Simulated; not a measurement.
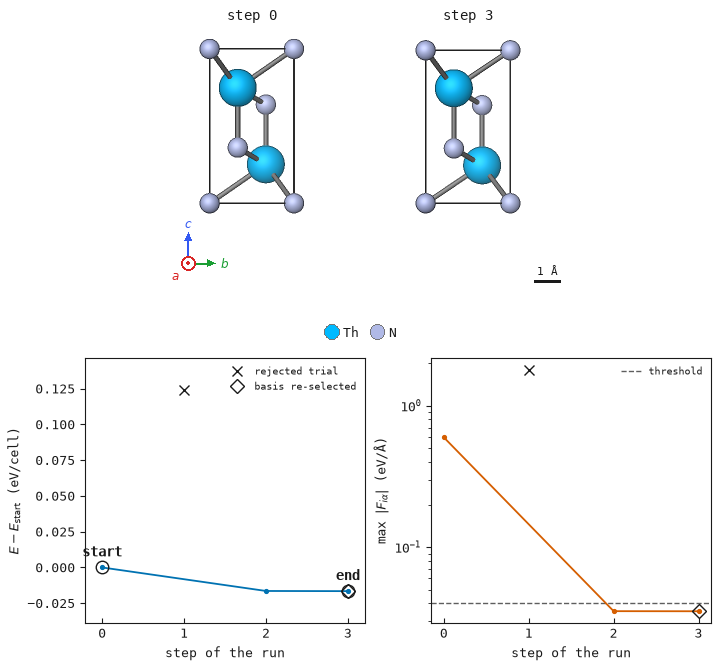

First and last geometry of a relaxation of a crystal of Th$_{2}$N$_{3}$ (built on the La2O3 type) (coarse preliminary run), with the history of the run. The picture is a ball-and-stick view of the cell of the calculation, seen along the a axis.

Case: volume 16.009 Å^3/atom.

Computed with an electronic-structure code, DFT PBEsol, scalar-relativistic, plane waves, PAW. Set-up: plane-wave cutoff 420 eV; k-point mesh 6 × 6 × 4; occupations gaussian; smearing width 0.05 eV; no spin polarisation; cell relaxed at fixed volume; force threshold 0.04 eV/Å; at most 40 steps.

What do the curves and the structures tell?

It converged. The largest moves relative to the cell, 0.027 Å, are those of Th atoms. By element the largest moves are Th 0.027 Å, N 0.013 Å. The drawn cell changes at constant volume: a = b 3.878 → 3.896 Å (+0.5 %), c 6.147 → 6.090 Å (−0.9 %). Near-neighbour distances that change, for instance: N–Th 2.378 → 2.395 Å, N–Th 2.724 → 2.709 Å, N–Th 2.336 → 2.348 Å. The space group stays P-3m1 (No. 164). The energy falls by 16.5 meV per cell of the calculation in 1 accepted move (3 points after the start). Largest force component: 0.6 eV/Å at the start, 0.035 eV/Å at the end. The pressure goes from −0.90 to −2.33 GPa. The line search rejected the trial step at point 1 of the run. At 1 point the geometry stayed and the basis and grid were re-selected for the new cell (energy shift of 0.1 meV per cell of the calculation at most each time).

```tsv
step	E − E(0), meV/atom	largest force component, eV/Å	pressure, GPa	note
0	0.00	0.5959	-0.90	
1	24.83	1.7910	-5.17	rejected
2	-3.29	0.0352	-2.32	
3	-3.31	0.0352	-2.33	same geometry, new basis
```

The PBEsol fixed-volume relaxation behind this (5 atoms in its input) took 2.9 s on 8 threads (processor not recorded). The command was `dft run input.yaml --threads 8 --pin off --max-ram 12288MiB --backend cpu --events-out ev --progress --plain --runs-dir out`. The program was a development build.
